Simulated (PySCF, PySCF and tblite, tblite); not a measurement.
# C8H11NO: telling isomers apart by computed NMR

Can the signals of one isomer of C8H11NO be assigned among several candidates?

Programs: PySCF 2.14.0 with density-fitted response routines of our own, and tblite 0.8.0. All values are computed, except where a source is named. Atoms count from 0 throughout.

## 1. The molecule as given

21 atoms, charge 0, multiplicity 1; geometry from: MMFF94s geometry. This is the first candidate.

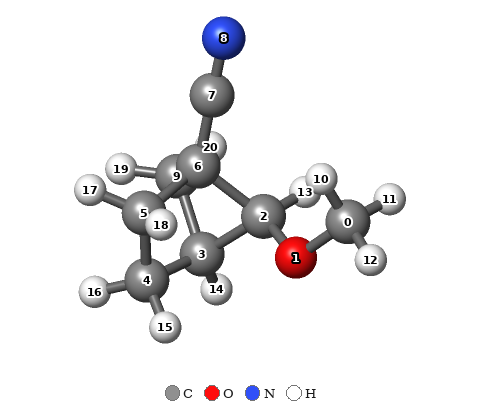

The starting geometry (carbon grey, oxygen red, nitrogen blue, hydrogen white), atoms numbered.

## 2. GFN2-xTB relaxation, isomer A, conformer 1

The job: settings as JSON, then the geometry in Å.

```
{"job": {"xc": "GFN2-xTB", "basis": "xTB", "kind": "relax"}, "charge": 0, "multiplicity": 1}
C      2.703200     0.458000     0.127300
O      1.682500    -0.499500    -0.155600
C      0.519000    -0.018600    -0.823900
C     -0.650500    -1.050700    -1.035900
C     -0.967700    -1.612900     0.370300
C     -0.945800    -0.302900     1.160500
C     -0.618100     0.665600     0.017600
C     -0.511300     2.061100     0.328400
N     -0.423500     3.185700     0.561100
C     -1.552200     0.212200    -1.143300
H      2.322200     1.194800     0.845400
H      3.000400     0.955800    -0.793300
H      3.552400    -0.050700     0.570500
H      0.798900     0.509600    -1.752900
H     -0.606300    -1.728100    -1.875900
H     -0.212300    -2.319500     0.723100
H     -1.947600    -2.089700     0.404100
H     -1.911400    -0.102400     1.629700
H     -0.168200    -0.313100     1.944400
H     -2.605200     0.084300    -0.910400
H     -1.467200     0.778100    -2.083900
```

Run with:

```console
> OMP_NUM_THREADS=1 python ens_run.py task.json out
```

The driver reads the study from task.json and runs its stages one after another.

Standard output:

```text
step      E/eV     max force
  0    -807.25182    1.599
  1    -807.32988    1.716
  2    -807.31539    3.871
  3    -807.40017    0.490
  4    -807.42446    0.508
  5    -807.44528    0.505
  6    -807.45400    0.245
  7    -807.46278    0.215
  8    -807.46920    0.294
  9    -807.47432    0.205
 10    -807.47751    0.131
 11    -807.48014    0.123
 12    -807.48273    0.187
 13    -807.48515    0.165
 14    -807.48681    0.097
 15    -807.48780    0.081
 16    -807.48853    0.085
 17    -807.48915    0.055
 18    -807.48959    0.053
 19    -807.48990    0.046
 20    -807.49018    0.057
 21    -807.49049    0.045
 22    -807.49079    0.033
 23    -807.49079    0.033
 24    -807.49092    0.043
 25    -807.49096    0.189
 26    -807.49119    0.037
 27    -807.49128    0.039
 28    -807.49158    0.041
 29    -807.49175    0.034
 30    -807.49193    0.040
 31    -807.49214    0.050
 32    -807.49240    0.042
 33    -807.49268    0.035
 34    -807.49295    0.035
 35    -807.49321    0.051
 36    -807.49346    0.054
 37    -807.49371    0.037
 38    -807.49397    0.035
 39    -807.49424    0.035
 40    -807.49448    0.042
 41    -807.49467    0.033
 42    -807.49484    0.028
 43    -807.49500    0.027
 44    -807.49516    0.027
 45    -807.49529    0.023
 46    -807.49539    0.021
 47    -807.49548    0.019
 48    -807.49554    0.016
 49    -807.49558    0.013
 50    -807.49561    0.012
 51    -807.49563    0.014
 52    -807.49567    0.015
 53    -807.49571    0.014
 54    -807.49574    0.014
 55    -807.49577    0.013
 56    -807.49580    0.017
 57    -807.49584    0.016
 58    -807.49587    0.015
 59    -807.49590    0.011
 60    -807.49592    0.011
 61    -807.49594    0.013
 62    -807.49595    0.010
 63    -807.49597    0.008
 64    -807.49598    0.008
 65    -807.49599    0.009
 66    -807.49600    0.008
 67    -807.49601    0.008
 68    -807.49602    0.007
 69    -807.49603    0.008
 70    -807.49604    0.006
 71    -807.49604    0.005
 72    -807.49605    0.005
 73    -807.49605    0.005
 74    -807.49605    0.004
```

Relaxing gained 0.244 eV and moved the atoms by 0.10 Å on average (rms).

GFN2-xTB relaxation, isomer A, conformer 2:

The job: settings as JSON, then the geometry in Å.

```
{"job": {"xc": "GFN2-xTB", "basis": "xTB", "kind": "relax"}, "charge": 0, "multiplicity": 1}
C      2.613400    -0.205100    -1.095600
O      1.223600    -0.549900    -1.118300
C      0.577800    -0.555000     0.180400
C      0.125500     0.849100     0.746800
C     -0.706200     1.508300    -0.332700
C     -1.556600     0.306900    -0.781300
C     -0.984500    -0.736500     0.177500
C     -1.519600    -2.058200     0.135800
N     -1.968600    -3.136600     0.115700
C     -0.913700    -0.010100     1.561800
H      3.164800    -0.912200    -0.481800
H      2.726800     0.809500    -0.705600
H      2.979100    -0.239400    -2.108800
H      1.114400    -1.197000     0.881400
H      0.847200     1.439200     1.318500
H     -0.088100     1.896700    -1.143200
H     -1.323000     2.327000     0.053900
H     -2.621600     0.484300    -0.622600
H     -1.383700     0.058500    -1.824900
H     -1.806400     0.514300     1.900100
H     -0.509700    -0.577000     2.404800
```

Standard output:

```text
step      E/eV     max force
  0    -807.09416    2.819
  1    -807.05078    9.378
  2    -807.29161    1.688
  3    -807.33787    0.568
  4    -807.36065    0.347
  5    -807.38796    0.660
  6    -807.39680    0.364
  7    -807.40490    0.190
  8    -807.41033    0.303
  9    -807.41559    0.282
 10    -807.41902    0.140
 11    -807.42156    0.111
 12    -807.42372    0.157
 13    -807.42598    0.171
 14    -807.42796    0.112
 15    -807.42929    0.075
 16    -807.43008    0.087
 17    -807.43071    0.058
 18    -807.43129    0.055
 19    -807.43177    0.048
 20    -807.43218    0.063
 21    -807.43258    0.051
 22    -807.43298    0.049
 23    -807.43336    0.047
 24    -807.43370    0.047
 25    -807.43404    0.043
 26    -807.43440    0.048
 27    -807.43475    0.045
 28    -807.43507    0.043
 29    -807.43536    0.038
 30    -807.43536    0.038
 31    -807.43549    0.050
 32    -807.43552    0.186
 33    -807.43575    0.026
 34    -807.43581    0.026
 35    -807.43598    0.033
 36    -807.43604    0.018
 37    -807.43611    0.021
 38    -807.43617    0.030
 39    -807.43624    0.026
 40    -807.43629    0.016
 41    -807.43634    0.015
 42    -807.43637    0.018
 43    -807.43640    0.017
 44    -807.43644    0.013
 45    -807.43647    0.014
 46    -807.43650    0.013
 47    -807.43653    0.012
 48    -807.43655    0.012
 49    -807.43658    0.011
 50    -807.43661    0.014
 51    -807.43664    0.016
 52    -807.43665    0.014
 53    -807.43667    0.011
 54    -807.43669    0.009
 55    -807.43670    0.006
 56    -807.43671    0.009
 57    -807.43672    0.009
 58    -807.43673    0.008
 59    -807.43673    0.007
 60    -807.43674    0.004
```

The energy fell by 0.343 eV, and the atoms moved 0.08 Å (root mean square).

## 3. Shieldings, isomer A, conformer 1: WP04/6-31G*

The job: settings as JSON, then the geometry in Å.

```
{"job": {"xc": "WP04", "basis": "6-31G*", "kind": "nmr", "pop": true}, "charge": 0, "multiplicity": 1}
C      2.584712     0.431089     0.155328
O      1.608382    -0.546751    -0.115796
C      0.507782    -0.050875    -0.803011
C     -0.643657    -1.030892    -1.077408
C     -0.912048    -1.595094     0.318858
C     -0.884758    -0.283749     1.134801
C     -0.609652     0.706749    -0.007939
C     -0.481976     2.086861     0.308023
N     -0.349710     3.200197     0.545519
C     -1.566362     0.196879    -1.107942
H      2.180770     1.238903     0.776060
H      2.976746     0.864707    -0.772515
H      3.386820    -0.073743     0.689375
H      0.816710     0.513462    -1.693358
H     -0.595043    -1.735078    -1.901630
H     -0.126896    -2.282525     0.625286
H     -1.874879    -2.101125     0.372847
H     -1.830248    -0.069454     1.631935
H     -0.085583    -0.272920     1.874328
H     -2.602882     0.048919    -0.815945
H     -1.507148     0.771381    -2.029411
```

Standard output:

```text
coarse grid: 17656 points
cycle   1  E = -451.7472880939  dE =  1.477e+00  |g| = 9.999e-01  |ddm| = 4.586e+00
cycle   2  E = -451.2487642437  dE =  4.985e-01  |g| = 1.822e+00  |ddm| = 3.004e+00
cycle   3  E = -451.9270267531  dE = -6.783e-01  |g| = 4.129e-01  |ddm| = 2.254e+00
cycle   4  E = -451.9638060480  dE = -3.678e-02  |g| = 1.390e-01  |ddm| = 4.660e-01
cycle   5  E = -451.9675949327  dE = -3.789e-03  |g| = 4.623e-02  |ddm| = 1.753e-01
cycle   6  E = -451.9680298976  dE = -4.350e-04  |g| = 1.301e-02  |ddm| = 5.356e-02
cycle   7  E = -451.9680664261  dE = -3.653e-05  |g| = 2.451e-03  |ddm| = 1.523e-02
cycle   8  E = -451.9680678917  dE = -1.466e-06  |g| = 6.110e-04  |ddm| = 3.196e-03
final grid: 170960 points
cycle   9  E = -451.8605814865  dE = -7.859e-05  |g| = 1.161e-02  |ddm| = 6.072e-02
cycle  10  E = -451.8605403294  dE =  4.116e-05  |g| = 1.784e-02  |ddm| = 2.811e-02
cycle  11  E = -451.8606109107  dE = -7.058e-05  |g| = 4.841e-03  |ddm| = 1.896e-02
cycle  12  E = -451.8606158341  dE = -4.923e-06  |g| = 1.062e-03  |ddm| = 4.747e-03
cycle  13  E = -451.8606160676  dE = -2.335e-07  |g| = 2.660e-04  |ddm| = 1.081e-03
cycle  14  E = -451.8606160812  dE = -1.366e-08  |g| = 7.344e-05  |ddm| = 3.181e-04
cycle  15  E = -451.8606160823  dE = -1.082e-09  |g| = 2.550e-05  |ddm| = 1.057e-04
cycle  16  E = -451.8606160824  dE = -1.488e-10  |g| = 5.888e-06  |ddm| = 2.848e-05
converged SCF energy = -451.8606160824

GIAO shielding tensors (ppm)
atom      isotropic    diamagn.    paramagn.     s11        s22        s33       span
  0 C      131.134     246.455    -115.321    103.365    110.429    179.608     76.243
  1 O      281.539     394.692    -113.154    252.815    273.767    318.033     65.218
  2 C      105.202     246.684    -141.482     83.702     87.453    144.451     60.749
  3 C      141.697     249.982    -108.285    126.590    139.300    159.201     32.611
  4 C      159.148     249.439     -90.291    149.942    158.956    168.544     18.602
  5 C      155.165     249.503     -94.338    141.507    152.993    170.994     29.487
  6 C      147.346     249.468    -102.122    137.722    139.121    165.194     27.472
  7 C       83.358     258.903    -175.546    -23.172    -20.119    293.363    316.535
  8 N        6.683     346.042    -339.359   -132.805   -130.016    282.870    415.676
  9 C      151.163     254.201    -103.038    143.866    150.342    159.281     15.415
 10 H       28.981      31.266      -2.286     24.420     28.365     34.157      9.738
 11 H       29.398      29.464      -0.066     26.182     26.826     35.186      9.003
 12 H       29.195      29.322      -0.127     25.354     26.778     35.452     10.098
 13 H       29.167      32.215      -3.049     25.325     30.677     31.498      6.173
 14 H       30.393      30.223       0.170     26.331     27.418     37.430     11.098
 15 H       30.583      30.978      -0.395     26.559     28.481     36.708     10.149
 16 H       31.095      30.055       1.040     27.105     28.194     37.987     10.882
 17 H       30.841      30.616       0.225     26.944     28.716     36.863      9.918
 18 H       30.531      32.034      -1.502     27.441     28.387     35.766      8.325
 19 H       31.387      30.847       0.539     27.051     29.299     37.810     10.759
 20 H       31.259      31.083       0.176     27.587     29.225     36.964      9.377
```

Wall time 25 s (1 thread of Arm Neoverse V2, shared host); peak memory 0.84 GiB.

Key values: HOMO -8.59 eV, LUMO -1.18 eV; dipole 3.28 D.

## 4. Single-point energy, isomer A, conformer 1: PBE0/def2-SVP

Changed since step 3:

```diff
@@ -1,2 +1,2 @@
-{"job": {"xc": "WP04", "basis": "6-31G*", "kind": "nmr", "pop": true}, "charge": 0, "multiplicity": 1}
+{"job": {"xc": "PBE0", "basis": "def2-SVP", "kind": "sp"}, "charge": 0, "multiplicity": 1}
 C      2.584712     0.431089     0.155328
```

Standard output:

```text
coarse grid: 17656 points
cycle   1  E = -440.3950251365  dE =  1.620e+00  |g| = 6.421e-01  |ddm| = 5.163e+00
cycle   2  E = -440.2155279515  dE =  1.795e-01  |g| = 1.136e+00  |ddm| = 2.211e+00
cycle   3  E = -440.4769905797  dE = -2.615e-01  |g| = 1.966e-01  |ddm| = 1.484e+00
cycle   4  E = -440.4846603119  dE = -7.670e-03  |g| = 7.783e-02  |ddm| = 2.610e-01
cycle   5  E = -440.4858842941  dE = -1.224e-03  |g| = 1.711e-02  |ddm| = 9.883e-02
cycle   6  E = -440.4859459098  dE = -6.162e-05  |g| = 5.368e-03  |ddm| = 3.075e-02
cycle   7  E = -440.4859520031  dE = -6.093e-06  |g| = 1.045e-03  |ddm| = 1.033e-02
final grid: 170960 points
cycle   8  E = -440.5570744544  dE = -4.899e-05  |g| = 1.187e-02  |ddm| = 1.032e-01
cycle   9  E = -440.5570448027  dE =  2.965e-05  |g| = 1.695e-02  |ddm| = 4.047e-02
cycle  10  E = -440.5571058590  dE = -6.106e-05  |g| = 1.720e-03  |ddm| = 2.513e-02
cycle  11  E = -440.5571064149  dE = -5.559e-07  |g| = 6.773e-04  |ddm| = 2.590e-03
cycle  12  E = -440.5571065060  dE = -9.106e-08  |g| = 2.093e-04  |ddm| = 7.399e-04
cycle  13  E = -440.5571065152  dE = -9.245e-09  |g| = 4.679e-05  |ddm| = 2.762e-04
cycle  14  E = -440.5571065157  dE = -4.513e-10  |g| = 1.551e-05  |ddm| = 1.004e-04
converged SCF energy = -440.5571065157
```

It took 14 s on 1 thread of Arm Neoverse V2, shared host; peak memory 0.69 GiB.

Key values: HOMO -7.60 eV, LUMO 0.84 eV; dipole 3.14 D.

## 5. Shieldings, isomer A, conformer 2: WP04/6-31G*

The job: settings as JSON, then the geometry in Å.

```
{"job": {"xc": "WP04", "basis": "6-31G*", "kind": "nmr", "pop": false}, "charge": 0, "multiplicity": 1}
C      2.512759    -0.204403    -1.106920
O      1.135421    -0.487994    -1.113241
C      0.565090    -0.492216     0.158431
C      0.142477     0.840817     0.824112
C     -0.655175     1.502417    -0.301054
C     -1.493556     0.291443    -0.767258
C     -0.958868    -0.763468     0.214823
C     -1.478868    -2.087433     0.135184
N     -1.888857    -3.155592     0.095478
C     -0.940038     0.024980     1.544663
H      3.063331    -0.930943    -0.496925
H      2.714030     0.802779    -0.724494
H      2.844656    -0.272747    -2.140747
H      1.130699    -1.141505     0.840776
H      0.849663     1.457305     1.371826
H     -0.006117     1.873993    -1.092085
H     -1.271074     2.322391     0.065842
H     -2.565681     0.442790    -0.647498
H     -1.281604     0.010424    -1.796668
H     -1.857757     0.541960     1.813090
H     -0.569453    -0.558056     2.384600
```

Standard output:

```text
coarse grid: 17656 points
cycle   1  E = -451.7445108340  dE =  1.477e+00  |g| = 1.001e+00  |ddm| = 4.594e+00
cycle   2  E = -451.2583055748  dE =  4.862e-01  |g| = 1.802e+00  |ddm| = 3.019e+00
cycle   3  E = -451.9262228956  dE = -6.679e-01  |g| = 4.131e-01  |ddm| = 2.241e+00
cycle   4  E = -451.9629871294  dE = -3.676e-02  |g| = 1.370e-01  |ddm| = 4.586e-01
cycle   5  E = -451.9666355889  dE = -3.648e-03  |g| = 4.485e-02  |ddm| = 1.669e-01
cycle   6  E = -451.9670330298  dE = -3.974e-04  |g| = 1.297e-02  |ddm| = 4.995e-02
cycle   7  E = -451.9670699401  dE = -3.691e-05  |g| = 2.408e-03  |ddm| = 1.639e-02
cycle   8  E = -451.9670714006  dE = -1.461e-06  |g| = 5.973e-04  |ddm| = 3.323e-03
final grid: 170960 points
cycle   9  E = -451.8591762993  dE = -8.241e-05  |g| = 1.107e-02  |ddm| = 5.735e-02
cycle  10  E = -451.8591461953  dE =  3.010e-05  |g| = 1.613e-02  |ddm| = 2.612e-02
cycle  11  E = -451.8592046923  dE = -5.850e-05  |g| = 3.784e-03  |ddm| = 1.670e-02
cycle  12  E = -451.8592075598  dE = -2.867e-06  |g| = 1.189e-03  |ddm| = 4.076e-03
cycle  13  E = -451.8592078546  dE = -2.949e-07  |g| = 2.868e-04  |ddm| = 1.202e-03
cycle  14  E = -451.8592078710  dE = -1.638e-08  |g| = 7.645e-05  |ddm| = 3.373e-04
cycle  15  E = -451.8592078722  dE = -1.196e-09  |g| = 2.379e-05  |ddm| = 1.022e-04
cycle  16  E = -451.8592078723  dE = -1.289e-10  |g| = 6.009e-06  |ddm| = 2.665e-05
converged SCF energy = -451.8592078723

GIAO shielding tensors (ppm)
atom      isotropic    diamagn.    paramagn.     s11        s22        s33       span
  0 C      131.430     245.009    -113.580    102.660    111.261    180.368     77.708
  1 O      286.297     394.838    -108.541    261.063    276.396    321.433     60.370
  2 C      105.852     246.936    -141.084     84.291     86.138    147.126     62.835
  3 C      142.984     249.753    -106.769    133.095    137.469    158.388     25.293
  4 C      159.636     249.492     -89.856    151.167    158.868    168.874     17.707
  5 C      154.910     249.107     -94.198    140.843    153.390    170.496     29.653
  6 C      145.771     250.107    -104.336    131.157    140.612    165.544     34.387
  7 C       84.916     257.726    -172.810    -22.893    -16.396    294.037    316.930
  8 N        7.268     345.174    -337.907   -137.493   -131.645    290.940    428.433
  9 C      150.938     254.333    -103.395    143.349    150.884    158.580     15.231
 10 H       29.510      29.056       0.454     25.869     27.142     35.519      9.650
 11 H       29.498      30.048      -0.550     25.172     27.780     35.542     10.370
 12 H       29.151      28.856       0.295     25.253     26.652     35.548     10.295
 13 H       29.242      32.493      -3.251     25.416     30.648     31.661      6.246
 14 H       30.308      31.352      -1.045     26.845     27.241     36.837      9.991
 15 H       30.787      31.510      -0.723     26.873     28.751     36.736      9.863
 16 H       31.081      30.377       0.704     27.092     28.271     37.882     10.790
 17 H       30.861      29.983       0.878     26.881     28.719     36.981     10.100
 18 H       30.371      31.007      -0.636     27.205     28.146     35.763      8.558
 19 H       31.347      31.026       0.321     27.067     29.245     37.729     10.662
 20 H       31.255      31.394      -0.140     27.681     29.137     36.946      9.266
```

Run time: 23 s. Hardware: 1 thread of Arm Neoverse V2, shared host; peak memory 0.86 GiB.

In short: HOMO -8.67 eV, LUMO -1.08 eV; dipole 5.12 D.

## 6. Single-point energy, isomer A, conformer 2: PBE0/def2-SVP

Changed since step 5:

```diff
@@ -1,2 +1,2 @@
-{"job": {"xc": "WP04", "basis": "6-31G*", "kind": "nmr", "pop": false}, "charge": 0, "multiplicity": 1}
+{"job": {"xc": "PBE0", "basis": "def2-SVP", "kind": "sp"}, "charge": 0, "multiplicity": 1}
 C      2.512759    -0.204403    -1.106920
```

Standard output:

```text
coarse grid: 17656 points
cycle   1  E = -440.3930278589  dE =  1.618e+00  |g| = 6.418e-01  |ddm| = 5.174e+00
cycle   2  E = -440.2218546510  dE =  1.712e-01  |g| = 1.118e+00  |ddm| = 2.249e+00
cycle   3  E = -440.4757214654  dE = -2.539e-01  |g| = 1.995e-01  |ddm| = 1.486e+00
cycle   4  E = -440.4835881131  dE = -7.867e-03  |g| = 7.830e-02  |ddm| = 2.647e-01
cycle   5  E = -440.4848192473  dE = -1.231e-03  |g| = 1.703e-02  |ddm| = 9.665e-02
cycle   6  E = -440.4848782860  dE = -5.904e-05  |g| = 5.452e-03  |ddm| = 2.904e-02
cycle   7  E = -440.4848846738  dE = -6.388e-06  |g| = 1.030e-03  |ddm| = 1.095e-02
final grid: 170960 points
cycle   8  E = -440.5554678995  dE = -5.121e-05  |g| = 1.166e-02  |ddm| = 9.601e-02
cycle   9  E = -440.5554401896  dE =  2.771e-05  |g| = 1.657e-02  |ddm| = 3.835e-02
cycle  10  E = -440.5554982043  dE = -5.801e-05  |g| = 1.508e-03  |ddm| = 2.396e-02
cycle  11  E = -440.5554986550  dE = -4.508e-07  |g| = 5.733e-04  |ddm| = 2.572e-03
cycle  12  E = -440.5554987139  dE = -5.887e-08  |g| = 2.371e-04  |ddm| = 6.905e-04
cycle  13  E = -440.5554987259  dE = -1.198e-08  |g| = 5.334e-05  |ddm| = 2.943e-04
cycle  14  E = -440.5554987265  dE = -6.022e-10  |g| = 1.479e-05  |ddm| = 1.015e-04
converged SCF energy = -440.5554987265
```

It took 14 s on 1 thread of Arm Neoverse V2, shared host; peak memory 0.68 GiB.

This run: HOMO -7.71 eV, LUMO 0.94 eV; dipole 4.97 D.

(Part 1 of 4 ends here.)
